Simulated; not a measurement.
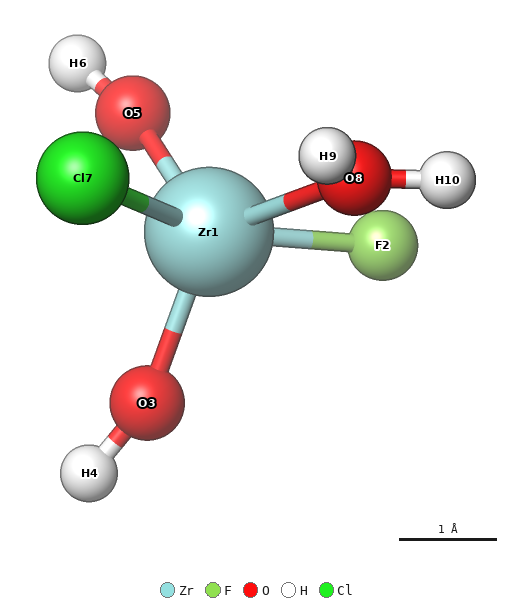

Figure 1. The starting structure (ball-and-stick view, seen at an oblique angle; atoms are numbered from 1 in the order of the input). Sticks mark near contacts.

Run report: ZrH4ClO3F, molecular dynamics (part 1 of 5)

ZrH4ClO3F, computed with RKS PBE0/def2-SVP.

It belongs to a series of runs on one base structure; here: dynamics from the highest image of the converged band. Figures and captions count atoms from 1; the log counts them from 0 in places.

## Input
```yaml
crystal:
  periodic: [false, false, false]
  atoms:
    - { symbol: Zr, position_ang: [-0.338414, 0.085286, -0.006339] }
    - { symbol: F, position_ang: [-0.251672, 0.782518, 1.805639] }
    - { symbol: O, position_ang: [1.467925, -0.468081, -0.2622] }
    - { symbol: H, position_ang: [2.289774, -0.690781, -0.698533] }
    - { symbol: O, position_ang: [-0.720036, 1.670726, -0.98855] }
    - { symbol: H, position_ang: [-0.806627, 2.369096, -1.636069] }
    - { symbol: Cl, position_ang: [-1.457343, -1.559843, -1.466854] }
    - { symbol: O, position_ang: [-1.852642, -1.06055, 1.297008] }
    - { symbol: H, position_ang: [-2.394233, -1.778984, 0.945553] }
    - { symbol: H, position_ang: [-1.982931, -0.927886, 2.243145] }
basis:
  gaussian: { orbitals: def2-SVP }
hamiltonian:
  xc: pbe0
md:
  timestep: 0.5
  n_steps: 200
  ensemble: nve
  temperature: 100.0
  initial_velocities: maxwell_boltzmann
  seed: 5966
```

Hardware: 4 threads of Arm Neoverse V1, 24 GiB of memory available, shared host.

Run as:
```bash
dft run input.yaml --threads 4 --pin off --max-ram 5120MiB --backend cpu --events-out ev --progress --plain --runs-dir out
```

## What the program printed
```
Engine: dft, aarch64-unknown-linux-gnu
Functional definition: PBE0
  parameter a = 0.25
  parameter kappa = 0.804
  parameter beta = 0.06672455060314922
  exchange = (1 - a)*pbe_x(kappa = kappa, mu = beta*pi^2/3) + a*exact_x
  correlation = pbe_c(beta = beta)
1303 factors; integrals over basis functions are off by at most 2.3e-4 eV
mean field evaluation 1: about -22697.2476 eV, gradient 8.8e1 eV
mean field evaluation 2: about -22647.8770 eV, gradient 1.8e2 eV
mean field evaluation 4: about -22710.3719 eV, gradient 9.3e0 eV
mean field evaluation 8: about -22710.5761 eV, gradient 7.8e-1 eV
mean field evaluation 16: about -22710.5772 eV, gradient 2.5e-4 eV
mean field -22710.57723385 eV, -834.5983195618 hartree, gradient 1.6e-5 eV, S^2 0.000000; 0 other end points of the search recorded, 0 dependent functions left out
the calculation of the forces begins
reference -22710.57730163 eV, -834.5983220527 hartree; 33, 33 occupied and 92, 92 virtual orbitals, 1303 factors
md step     0: t =     0.00 fs  T =   100.0 K  F+E_penalty+E_count = -22710.57723385 eV  E_kin = 0.103408 eV  conserved = -22710.47382585 eV  (30 SCF iters)
these checks for a lower state are left out or cut short: starts, cluster_reference, orbital_swaps, neighbouring_geometries, increment
1303 factors; integrals over basis functions are off by at most 2.5e-4 eV
mean field -22710.57105256 eV, -834.5980924037 hartree, gradient 1.8e-5 eV, S^2 0.000000; 0 other end points of the search recorded, 0 dependent functions left out
the calculation of the forces begins
reference -22710.57112033 eV, -834.5980948942 hartree; 33, 33 occupied and 92, 92 virtual orbitals, 1303 factors
md step     1: t =     0.50 fs  T =    94.3 K  F+E_penalty+E_count = -22710.57105256 eV  E_kin = 0.097488 eV  conserved = -22710.47356443 eV  (33 SCF iters)
[... from here on the SCF iterations and repeated set-up lines of each step are left out, up to the last step ...]
md step     2: t =     1.00 fs  T =    80.7 K  F+E_penalty+E_count = -22710.55650346 eV  E_kin = 0.083430 eV  conserved = -22710.47307326 eV  (33 SCF iters)
md step     3: t =     1.50 fs  T =    66.2 K  F+E_penalty+E_count = -22710.54105667 eV  E_kin = 0.068452 eV  conserved = -22710.47260455 eV  (33 SCF iters)
md step     4: t =     2.00 fs  T =    57.6 K  F+E_penalty+E_count = -22710.53196313 eV  E_kin = 0.059601 eV  conserved = -22710.47236233 eV  (24 SCF iters)
md step     5: t =     2.50 fs  T =    58.6 K  F+E_penalty+E_count = -22710.53300605 eV  E_kin = 0.060568 eV  conserved = -22710.47243802 eV  (25 SCF iters)
md step     6: t =     3.00 fs  T =    67.9 K  F+E_penalty+E_count = -22710.54301515 eV  E_kin = 0.070222 eV  conserved = -22710.47279295 eV  (25 SCF iters)
md step     7: t =     3.50 fs  T =    80.5 K  F+E_penalty+E_count = -22710.55646915 eV  E_kin = 0.083192 eV  conserved = -22710.47327690 eV  (33 SCF iters)
md step     8: t =     4.00 fs  T =    89.2 K  F+E_penalty+E_count = -22710.56590331 eV  E_kin = 0.092233 eV  conserved = -22710.47367066 eV  (33 SCF iters)
md step     9: t =     4.50 fs  T =    88.6 K  F+E_penalty+E_count = -22710.56539361 eV  E_kin = 0.091637 eV  conserved = -22710.47375617 eV  (33 SCF iters)
md step    10: t =     5.00 fs  T =    77.8 K  F+E_penalty+E_count = -22710.55391566 eV  E_kin = 0.080486 eV  conserved = -22710.47342970 eV  (33 SCF iters)
md step    11: t =     5.50 fs  T =    61.8 K  F+E_penalty+E_count = -22710.53677655 eV  E_kin = 0.063951 eV  conserved = -22710.47282556 eV  (33 SCF iters)
md step    12: t =     6.00 fs  T =    49.4 K  F+E_penalty+E_count = -22710.52336260 eV  E_kin = 0.051048 eV  conserved = -22710.47231434 eV  (27 SCF iters)
md step    13: t =     6.50 fs  T =    47.6 K  F+E_penalty+E_count = -22710.52147483 eV  E_kin = 0.049214 eV  conserved = -22710.47226077 eV  (26 SCF iters)
md step    14: t =     7.00 fs  T =    57.3 K  F+E_penalty+E_count = -22710.53192025 eV  E_kin = 0.059212 eV  conserved = -22710.47270817 eV  (25 SCF iters)
md step    15: t =     7.50 fs  T =    72.1 K  F+E_penalty+E_count = -22710.54788038 eV  E_kin = 0.074544 eV  conserved = -22710.47333665 eV  (32 SCF iters)
md step    16: t =     8.00 fs  T =    83.1 K  F+E_penalty+E_count = -22710.55964222 eV  E_kin = 0.085896 eV  conserved = -22710.47374630 eV  (33 SCF iters)
md step    17: t =     8.50 fs  T =    84.1 K  F+E_penalty+E_count = -22710.56066288 eV  E_kin = 0.086922 eV  conserved = -22710.47374052 eV  (33 SCF iters)
md step    18: t =     9.00 fs  T =    74.8 K  F+E_penalty+E_count = -22710.55073794 eV  E_kin = 0.077356 eV  conserved = -22710.47338164 eV  (33 SCF iters)
md step    19: t =     9.50 fs  T =    60.3 K  F+E_penalty+E_count = -22710.53521844 eV  E_kin = 0.062335 eV  conserved = -22710.47288377 eV  (31 SCF iters)
md step    20: t =    10.00 fs  T =    47.6 K  F+E_penalty+E_count = -22710.52175246 eV  E_kin = 0.049268 eV  conserved = -22710.47248441 eV  (24 SCF iters)
md step    21: t =    10.50 fs  T =    42.7 K  F+E_penalty+E_count = -22710.51654374 eV  E_kin = 0.044190 eV  conserved = -22710.47235407 eV  (24 SCF iters)
md step    22: t =    11.00 fs  T =    47.5 K  F+E_penalty+E_count = -22710.52162615 eV  E_kin = 0.049081 eV  conserved = -22710.47254521 eV  (26 SCF iters)
md step    23: t =    11.50 fs  T =    59.0 K  F+E_penalty+E_count = -22710.53401853 eV  E_kin = 0.061039 eV  conserved = -22710.47297921 eV  (26 SCF iters)
md step    24: t =    12.00 fs  T =    71.1 K  F+E_penalty+E_count = -22710.54698796 eV  E_kin = 0.073519 eV  conserved = -22710.47346908 eV  (33 SCF iters)
md step    25: t =    12.50 fs  T =    76.7 K  F+E_penalty+E_count = -22710.55303773 eV  E_kin = 0.079262 eV  conserved = -22710.47377535 eV  (33 SCF iters)
md step    26: t =    13.00 fs  T =    71.5 K  F+E_penalty+E_count = -22710.54766839 eV  E_kin = 0.073967 eV  conserved = -22710.47370100 eV  (33 SCF iters)
md step    27: t =    13.50 fs  T =    57.2 K  F+E_penalty+E_count = -22710.53233663 eV  E_kin = 0.059111 eV  conserved = -22710.47322574 eV  (33 SCF iters)
md step    28: t =    14.00 fs  T =    40.6 K  F+E_penalty+E_count = -22710.51456835 eV  E_kin = 0.041970 eV  conserved = -22710.47259848 eV  (34 SCF iters)
md step    29: t =    14.50 fs  T =    30.7 K  F+E_penalty+E_count = -22710.50402378 eV  E_kin = 0.031792 eV  conserved = -22710.47223223 eV  (26 SCF iters)
md step    30: t =    15.00 fs  T =    32.8 K  F+E_penalty+E_count = -22710.50628164 eV  E_kin = 0.033893 eV  conserved = -22710.47238895 eV  (26 SCF iters)
md step    31: t =    15.50 fs  T =    44.5 K  F+E_penalty+E_count = -22710.51896950 eV  E_kin = 0.046023 eV  conserved = -22710.47294623 eV  (26 SCF iters)
md step    32: t =    16.00 fs  T =    58.1 K  F+E_penalty+E_count = -22710.53355549 eV  E_kin = 0.060040 eV  conserved = -22710.47351585 eV  (33 SCF iters)
md step    33: t =    16.50 fs  T =    65.2 K  F+E_penalty+E_count = -22710.54113982 eV  E_kin = 0.067375 eV  conserved = -22710.47376461 eV  (32 SCF iters)
md step    34: t =    17.00 fs  T =    61.9 K  F+E_penalty+E_count = -22710.53760645 eV  E_kin = 0.064001 eV  conserved = -22710.47360518 eV  (32 SCF iters)
md step    35: t =    17.50 fs  T =    50.3 K  F+E_penalty+E_count = -22710.52515533 eV  E_kin = 0.051986 eV  conserved = -22710.47316892 eV  (32 SCF iters)
md step    36: t =    18.00 fs  T =    36.5 K  F+E_penalty+E_count = -22710.51040282 eV  E_kin = 0.037717 eV  conserved = -22710.47268607 eV  (26 SCF iters)
md step    37: t =    18.50 fs  T =    27.5 K  F+E_penalty+E_count = -22710.50080851 eV  E_kin = 0.028432 eV  conserved = -22710.47237663 eV  (26 SCF iters)
md step    38: t =    19.00 fs  T =    27.9 K  F+E_penalty+E_count = -22710.50118605 eV  E_kin = 0.028812 eV  conserved = -22710.47237397 eV  (26 SCF iters)
md step    39: t =    19.50 fs  T =    37.6 K  F+E_penalty+E_count = -22710.51157485 eV  E_kin = 0.038893 eV  conserved = -22710.47268175 eV  (26 SCF iters)
md step    40: t =    20.00 fs  T =    52.2 K  F+E_penalty+E_count = -22710.52718324 eV  E_kin = 0.054011 eV  conserved = -22710.47317179 eV  (26 SCF iters)
md step    41: t =    20.50 fs  T =    64.6 K  F+E_penalty+E_count = -22710.54043885 eV  E_kin = 0.066816 eV  conserved = -22710.47362264 eV  (31 SCF iters)
md step    42: t =    21.00 fs  T =    68.4 K  F+E_penalty+E_count = -22710.54450111 eV  E_kin = 0.070706 eV  conserved = -22710.47379507 eV  (33 SCF iters)
md step    43: t =    21.50 fs  T =    61.3 K  F+E_penalty+E_count = -22710.53696339 eV  E_kin = 0.063414 eV  conserved = -22710.47354970 eV  (33 SCF iters)
md step    44: t =    22.00 fs  T =    47.3 K  F+E_penalty+E_count = -22710.52186086 eV  E_kin = 0.048882 eV  conserved = -22710.47297868 eV  (33 SCF iters)
md step    45: t =    22.50 fs  T =    34.5 K  F+E_penalty+E_count = -22710.50807399 eV  E_kin = 0.035647 eV  conserved = -22710.47242656 eV  (26 SCF iters)
md step    46: t =    23.00 fs  T =    30.7 K  F+E_penalty+E_count = -22710.50403901 eV  E_kin = 0.031763 eV  conserved = -22710.47227627 eV  (25 SCF iters)
md step    47: t =    23.50 fs  T =    38.1 K  F+E_penalty+E_count = -22710.51204553 eV  E_kin = 0.039416 eV  conserved = -22710.47262932 eV  (25 SCF iters)
md step    48: t =    24.00 fs  T =    51.7 K  F+E_penalty+E_count = -22710.52672832 eV  E_kin = 0.053507 eV  conserved = -22710.47322104 eV  (34 SCF iters)
md step    49: t =    24.50 fs  T =    63.1 K  F+E_penalty+E_count = -22710.53896322 eV  E_kin = 0.065298 eV  conserved = -22710.47366497 eV  (32 SCF iters)
md step    50: t =    25.00 fs  T =    65.7 K  F+E_penalty+E_count = -22710.54170813 eV  E_kin = 0.067973 eV  conserved = -22710.47373555 eV  (32 SCF iters)
md step    51: t =    25.50 fs  T =    58.2 K  F+E_penalty+E_count = -22710.53359787 eV  E_kin = 0.060150 eV  conserved = -22710.47344824 eV  (32 SCF iters)
md step    52: t =    26.00 fs  T =    44.4 K  F+E_penalty+E_count = -22710.51888565 eV  E_kin = 0.045908 eV  conserved = -22710.47297729 eV  (32 SCF iters)
md step    53: t =    26.50 fs  T =    31.2 K  F+E_penalty+E_count = -22710.50480526 eV  E_kin = 0.032259 eV  conserved = -22710.47254588 eV  (24 SCF iters)
md step    54: t =    27.00 fs  T =    24.9 K  F+E_penalty+E_count = -22710.49805588 eV  E_kin = 0.025714 eV  conserved = -22710.47234154 eV  (26 SCF iters)
md step    55: t =    27.50 fs  T =    28.4 K  F+E_penalty+E_count = -22710.50181669 eV  E_kin = 0.029361 eV  conserved = -22710.47245521 eV  (24 SCF iters)
md step    56: t =    28.00 fs  T =    40.1 K  F+E_penalty+E_count = -22710.51430951 eV  E_kin = 0.041463 eV  conserved = -22710.47284636 eV  (26 SCF iters)
md step    57: t =    28.50 fs  T =    54.3 K  F+E_penalty+E_count = -22710.52946584 eV  E_kin = 0.056118 eV  conserved = -22710.47334796 eV  (32 SCF iters)
md step    58: t =    29.00 fs  T =    63.7 K  F+E_penalty+E_count = -22710.53959551 eV  E_kin = 0.065878 eV  conserved = -22710.47371711 eV  (32 SCF iters)
md step    59: t =    29.50 fs  T =    63.3 K  F+E_penalty+E_count = -22710.53920096 eV  E_kin = 0.065468 eV  conserved = -22710.47373272 eV  (32 SCF iters)
md step    60: t =    30.00 fs  T =    53.2 K  F+E_penalty+E_count = -22710.52832665 eV  E_kin = 0.054992 eV  conserved = -22710.47333453 eV  (33 SCF iters)
md step    61: t =    30.50 fs  T =    39.2 K  F+E_penalty+E_count = -22710.51330608 eV  E_kin = 0.040577 eV  conserved = -22710.47272953 eV  (34 SCF iters)
md step    62: t =    31.00 fs  T =    30.1 K  F+E_penalty+E_count = -22710.50346589 eV  E_kin = 0.031151 eV  conserved = -22710.47231449 eV  (31 SCF iters)
md step    63: t =    31.50 fs  T =    31.7 K  F+E_penalty+E_count = -22710.50513821 eV  E_kin = 0.032757 eV  conserved = -22710.47238079 eV  (26 SCF iters)
md step    64: t =    32.00 fs  T =    43.0 K  F+E_penalty+E_count = -22710.51733673 eV  E_kin = 0.044472 eV  conserved = -22710.47286424 eV  (26 SCF iters)
md step    65: t =    32.50 fs  T =    57.3 K  F+E_penalty+E_count = -22710.53266763 eV  E_kin = 0.059245 eV  conserved = -22710.47342221 eV  (33 SCF iters)
md step    66: t =    33.00 fs  T =    66.4 K  F+E_penalty+E_count = -22710.54241967 eV  E_kin = 0.068692 eV  conserved = -22710.47372783 eV  (32 SCF iters)
md step    67: t =    33.50 fs  T =    65.7 K  F+E_penalty+E_count = -22710.54160607 eV  E_kin = 0.067944 eV  conserved = -22710.47366248 eV  (32 SCF iters)
md step    68: t =    34.00 fs  T =    55.8 K  F+E_penalty+E_count = -22710.53097570 eV  E_kin = 0.057669 eV  conserved = -22710.47330674 eV  (32 SCF iters)
md step    69: t =    34.50 fs  T =    41.6 K  F+E_penalty+E_count = -22710.51590390 eV  E_kin = 0.043059 eV  conserved = -22710.47284492 eV  (32 SCF iters)
md step    70: t =    35.00 fs  T =    30.0 K  F+E_penalty+E_count = -22710.50352814 eV  E_kin = 0.031047 eV  conserved = -22710.47248153 eV  (25 SCF iters)
md step    71: t =    35.50 fs  T =    26.2 K  F+E_penalty+E_count = -22710.49949301 eV  E_kin = 0.027116 eV  conserved = -22710.47237694 eV  (26 SCF iters)
md step    72: t =    36.00 fs  T =    31.7 K  F+E_penalty+E_count = -22710.50540791 eV  E_kin = 0.032819 eV  conserved = -22710.47258933 eV  (24 SCF iters)
md step    73: t =    36.50 fs  T =    43.4 K  F+E_penalty+E_count = -22710.51795977 eV  E_kin = 0.044922 eV  conserved = -22710.47303793 eV  (26 SCF iters)
md step    74: t =    37.00 fs  T =    54.8 K  F+E_penalty+E_count = -22710.53023149 eV  E_kin = 0.056716 eV  conserved = -22710.47351539 eV  (33 SCF iters)
md step    75: t =    37.50 fs  T =    59.2 K  F+E_penalty+E_count = -22710.53498279 eV  E_kin = 0.061221 eV  conserved = -22710.47376183 eV  (33 SCF iters)
md step    76: t =    38.00 fs  T =    53.3 K  F+E_penalty+E_count = -22710.52866423 eV  E_kin = 0.055067 eV  conserved = -22710.47359688 eV  (32 SCF iters)
md step    77: t =    38.50 fs  T =    39.6 K  F+E_penalty+E_count = -22710.51406935 eV  E_kin = 0.041001 eV  conserved = -22710.47306838 eV  (32 SCF iters)
md step    78: t =    39.00 fs  T =    26.0 K  F+E_penalty+E_count = -22710.49942897 eV  E_kin = 0.026935 eV  conserved = -22710.47249424 eV  (26 SCF iters)
md step    79: t =    39.50 fs  T =    20.6 K  F+E_penalty+E_count = -22710.49352421 eV  E_kin = 0.021256 eV  conserved = -22710.47226804 eV  (25 SCF iters)
md step    80: t =    40.00 fs  T =    26.4 K  F+E_penalty+E_count = -22710.49981320 eV  E_kin = 0.027276 eV  conserved = -22710.47253673 eV  (26 SCF iters)
md step    81: t =    40.50 fs  T =    39.8 K  F+E_penalty+E_count = -22710.51423021 eV  E_kin = 0.041144 eV  conserved = -22710.47308576 eV  (26 SCF iters)
md step    82: t =    41.00 fs  T =    53.0 K  F+E_penalty+E_count = -22710.52831517 eV  E_kin = 0.054763 eV  conserved = -22710.47355226 eV  (32 SCF iters)
md step    83: t =    41.50 fs  T =    59.0 K  F+E_penalty+E_count = -22710.53467968 eV  E_kin = 0.060980 eV  conserved = -22710.47370017 eV  (33 SCF iters)
md step    84: t =    42.00 fs  T =    55.4 K  F+E_penalty+E_count = -22710.53076019 eV  E_kin = 0.057251 eV  conserved = -22710.47350886 eV  (31 SCF iters)
md step    85: t =    42.50 fs  T =    44.7 K  F+E_penalty+E_count = -22710.51932356 eV  E_kin = 0.046217 eV  conserved = -22710.47310703 eV  (32 SCF iters)
md step    86: t =    43.00 fs  T =    32.7 K  F+E_penalty+E_count = -22710.50654047 eV  E_kin = 0.033857 eV  conserved = -22710.47268326 eV  (26 SCF iters)
md step    87: t =    43.50 fs  T =    25.7 K  F+E_penalty+E_count = -22710.49899785 eV  E_kin = 0.026575 eV  conserved = -22710.47242247 eV  (26 SCF iters)
md step    88: t =    44.00 fs  T =    27.4 K  F+E_penalty+E_count = -22710.50074452 eV  E_kin = 0.028294 eV  conserved = -22710.47245006 eV  (26 SCF iters)
md step    89: t =    44.50 fs  T =    37.3 K  F+E_penalty+E_count = -22710.51132464 eV  E_kin = 0.038548 eV  conserved = -22710.47277616 eV  (24 SCF iters)
md step    90: t =    45.00 fs  T =    50.7 K  F+E_penalty+E_count = -22710.52567260 eV  E_kin = 0.052405 eV  conserved = -22710.47326766 eV  (33 SCF iters)
md step    91: t =    45.50 fs  T =    60.5 K  F+E_penalty+E_count = -22710.53625634 eV  E_kin = 0.062575 eV  conserved = -22710.47368097 eV  (33 SCF iters)
md step    92: t =    46.00 fs  T =    61.0 K  F+E_penalty+E_count = -22710.53688947 eV  E_kin = 0.063123 eV  conserved = -22710.47376648 eV  (33 SCF iters)
md step    93: t =    46.50 fs  T =    51.3 K  F+E_penalty+E_count = -22710.52651946 eV  E_kin = 0.053095 eV  conserved = -22710.47342483 eV  (33 SCF iters)
md step    94: t =    47.00 fs  T =    36.5 K  F+E_penalty+E_count = -22710.51059048 eV  E_kin = 0.037760 eV  conserved = -22710.47283049 eV  (34 SCF iters)
md step    95: t =    47.50 fs  T =    25.0 K  F+E_penalty+E_count = -22710.49825593 eV  E_kin = 0.025885 eV  conserved = -22710.47237075 eV  (26 SCF iters)
md step    96: t =    48.00 fs  T =    23.4 K  F+E_penalty+E_count = -22710.49653533 eV  E_kin = 0.024177 eV  conserved = -22710.47235799 eV  (26 SCF iters)
md step    97: t =    48.50 fs  T =    31.8 K  F+E_penalty+E_count = -22710.50566888 eV  E_kin = 0.032902 eV  conserved = -22710.47276649 eV  (26 SCF iters)
md step    98: t =    49.00 fs  T =    44.6 K  F+E_penalty+E_count = -22710.51943686 eV  E_kin = 0.046151 eV  conserved = -22710.47328628 eV  (34 SCF iters)
md step    99: t =    49.50 fs  T =    54.3 K  F+E_penalty+E_count = -22710.52973369 eV  E_kin = 0.056129 eV  conserved = -22710.47360469 eV  (33 SCF iters)
md step   100: t =    50.00 fs  T =    55.9 K  F+E_penalty+E_count = -22710.53137836 eV  E_kin = 0.057781 eV  conserved = -22710.47359746 eV  (33 SCF iters)
md step   101: t =    50.50 fs  T =    49.2 K  F+E_penalty+E_count = -22710.52421717 eV  E_kin = 0.050896 eV  conserved = -22710.47332072 eV  (33 SCF iters)
md step   102: t =    51.00 fs  T =    38.2 K  F+E_penalty+E_count = -22710.51240890 eV  E_kin = 0.039488 eV  conserved = -22710.47292051 eV  (34 SCF iters)
md step   103: t =    51.50 fs  T =    28.6 K  F+E_penalty+E_count = -22710.50215756 eV  E_kin = 0.029591 eV  conserved = -22710.47256633 eV  (25 SCF iters)
md step   104: t =    52.00 fs  T =    25.7 K  F+E_penalty+E_count = -22710.49898519 eV  E_kin = 0.026574 eV  conserved = -22710.47241091 eV  (25 SCF iters)
md step   105: t =    52.50 fs  T =    31.7 K  F+E_penalty+E_count = -22710.50528555 eV  E_kin = 0.032741 eV  conserved = -22710.47254466 eV  (24 SCF iters)
md step   106: t =    53.00 fs  T =    44.5 K  F+E_penalty+E_count = -22710.51894383 eV  E_kin = 0.046004 eV  conserved = -22710.47293948 eV  (31 SCF iters)
md step   107: t =    53.50 fs  T =    58.4 K  F+E_penalty+E_count = -22710.53385946 eV  E_kin = 0.060435 eV  conserved = -22710.47342485 eV  (32 SCF iters)
md step   108: t =    54.00 fs  T =    66.7 K  F+E_penalty+E_count = -22710.54266591 eV  E_kin = 0.068927 eV  conserved = -22710.47373900 eV  (33 SCF iters)
md step   109: t =    54.50 fs  T =    64.9 K  F+E_penalty+E_count = -22710.54076677 eV  E_kin = 0.067101 eV  conserved = -22710.47366603 eV  (33 SCF iters)
md step   110: t =    55.00 fs  T =    54.5 K  F+E_penalty+E_count = -22710.52953047 eV  E_kin = 0.056324 eV  conserved = -22710.47320657 eV  (32 SCF iters)
```

Run time: the PBE0/def2-SVP dynamics run behind this (10 atoms in its input) took 9.1 min (wall time) on 4 threads of Arm Neoverse V1. The machine was shared, so the time is rough. The program was a development build.
